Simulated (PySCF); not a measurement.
**HF/STO-3G run of HI (hydrogen iodide)**

Aim: the vertical singlet–triplet gap of HI (hydrogen iodide) at HF/STO-3G, from 2 runs. The job is set up through a Python script.

Program for the calculation: PySCF 2.14.0.

5 further runs of the same task are left out: 1 that didn't finish, 4 set aside as unsound or not needed. Runs told in other sessions of the task aren't counted.

## 1. The system as given

The species is HI (2 atoms), meant as a singlet with charge 0. SMILES: `I`. The shape is that of a PBE0-D4/def2-TZVP optimisation.

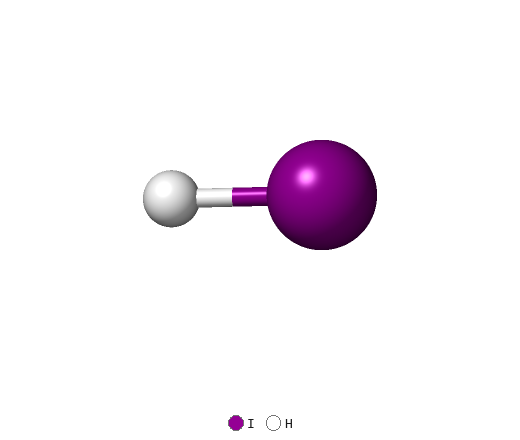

Viewed from a chosen angle; iodine purple, hydrogen white.

## 2. The energy at HF/STO-3G

The input, mol.xyz:

```xyz
2
HI
I     -0.683900     0.245800    -0.346200
H      0.683900    -0.245800     0.346200
```

The input, job.py:

```python
# I
from pyscf import gto

mol = gto.M(
    atom='mol.xyz',
    max_memory=1860,
    verbose=3,
    basis='sto-3g',
    spin=0,
    charge=0,
)

myscf = mol.RHF()
myscf.conv_tol = 1e-10
myscf.kernel()
if not myscf.converged:
    myscf = myscf.newton().run(myscf.mo_coeff, myscf.mo_occ)

energy = myscf.e_tot
print('E(%s) = %.9f' % ('HF', energy))
```

Launch:

```
OMP_NUM_THREADS=1 python job.py
```

The log of the run:

```text
converged SCF energy = -6851.25468671506
E(HF) = -6851.254686715
```

Run time: 0.69 s. Hardware: 1 thread of Arm Neoverse V2, shared host; peak memory 0.13 GiB.

## 3. The triplet, same level

The input, input.py:

```python
from pyscf import gto

mol = gto.M(
    atom='''
I     -1.292384     0.464495    -0.654223
H      1.292384    -0.464495     0.654223
''',
    unit='bohr',
    spin=2,
    verbose=3,
    max_memory=1860,
    basis='sto-3g',
)

hf = mol.UHF()
hf.conv_tol = 1e-10
hf.kernel()
if not hf.converged:
    hf = hf.newton().run(hf.mo_coeff, hf.mo_occ)

e_tot = hf.e_tot
print('E = %.10f Eh' % e_tot)
```

Launch:

```
OMP_NUM_THREADS=1 python input.py
```

The log of the run:

```text
converged SCF energy = -6850.98823347533  <S^2> = 2  2S+1 = 3
E = -6850.9882334753 Eh
```

Wall time 0.7 s (1 thread of Arm Neoverse V2, shared host); peak memory 0.13 GiB.

## 4. Results

Level: HF/STO-3G.

| quantity | value |
| --- | --- |
| singlet: total energy | -6851.25469 Eh |
| singlet: dipole moment | 1.33 D |
| singlet: HOMO energy | -7.97 eV |
| singlet: LUMO energy | 9.18 eV |
| singlet: HOMO–LUMO gap | 17.14 eV |
| triplet: total energy | -6850.98823 Eh |
| triplet: dipole moment | 1.20 D |
| triplet: HOMO energy (highest over α and β) | -1.01 eV |
| triplet: LUMO energy (lowest over α and β) | 1.46 eV |
| triplet: ⟨S²⟩ | 2.000 |
| vertical energy of the triplet above the singlet | 7.251 eV |

At this shape the triplet lies 7.25 eV (700 kJ/mol) above the singlet. In a minimal basis such a difference can be off by several eV, whatever the method. Relativity is left out (singlet) although the molecule holds a heavy atom. Relativity is left out (triplet) although the molecule holds a heavy atom.
